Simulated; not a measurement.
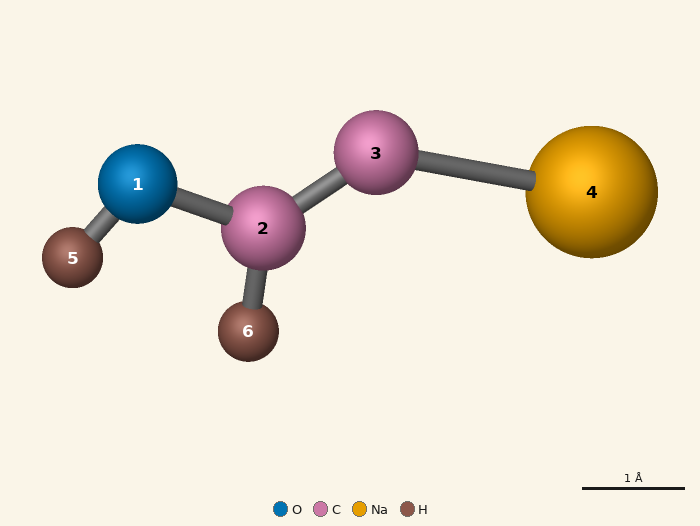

The atoms are numbered. State: charge −1, singlet. The computed structure is the end point of a PBE-D4/def2-SVPD optimisation. No frequency run is at hand to confirm it as a minimum.

Which atoms are bonded, and how long are the bonds?

```tsv
bond	length (Å)
O1–C2	1.444
O1–H5	0.978
C2–C3	1.335
C2–H6	1.120
C3–Na4	2.324
```

The run behind this (6 atoms in its input) took 18 s (wall time) on 2 threads of Arm Neoverse V2. The host was shared, and the program was a development build.
